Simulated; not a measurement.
System: YC₂N₂, space group P4/mmm (No. 123), 10 atoms in the cell.

```
Y C N
1.0
     8.52305    0.00000    0.00000
     0.00000    8.52305    0.00000
     0.00000    0.00000    3.73853
Y C N
2 4 4
Direct
  0.00000 0.00000 0.00000
  0.50000 0.50000 0.00000
  0.20789 0.79211 0.00000
  0.79211 0.20789 0.00000
  0.20789 0.20789 0.00000
  0.79211 0.79211 0.00000
  0.30505 0.69495 0.00000
  0.69495 0.30505 0.00000
  0.30505 0.30505 0.00000
  0.69495 0.69495 0.00000
```

Level of theory: DFT PBE, scalar-relativistic, plane waves, PAW, no spin polarisation, 6×6×10 k mesh.

What will the band structure and density of states look like? The path is Γ–X–M–Γ–Z–R–A–Z|X–R|M–A.

A metal: bands cross the Fermi level along this path. The last band that the electron count would fill rises to 0.47 eV above the Fermi level between M and A, leaving holes there, and the next band dips to 0.66 eV below it at Γ, holding electrons: an overlap of 1.14 eV. The density of states at the Fermi level isn't well fixed here: it changes fast, and within 0.3 eV it runs from 1.6 to 7.4 per eV and cell. The tallest peak in the window is at −4.9 eV; by projected weight it is N 2p (50 %) and C 2p (40 %).

The structure is an invented one, so it need not be a known or stable phase.

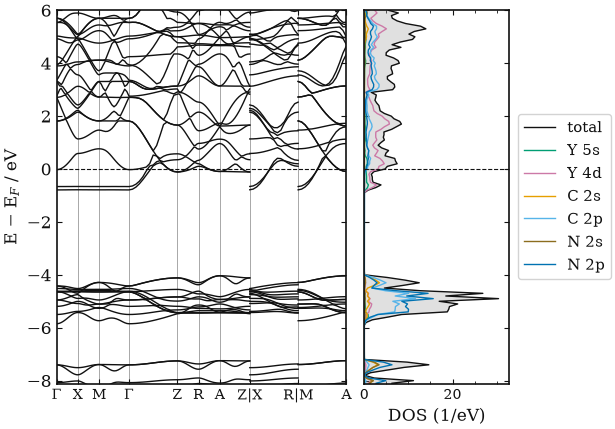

Band structure and density of states. Energies are counted from the Fermi level. The partial curves are projected on Löwdin-orthogonalised atomic shells.

The PBE single point behind this (10 atoms in its input) took 5.2 min of wall time on one thread of Intel Xeon Platinum 8259CL (Skylake/Cascade Lake), with a peak memory of 1.4 GiB. The command was `dft run input.yaml --threads 1 --pin off --max-ram 2560MiB --backend cpu --events-out ev --progress --plain --runs-dir out`. The host was shared with other jobs. The program was a development build.
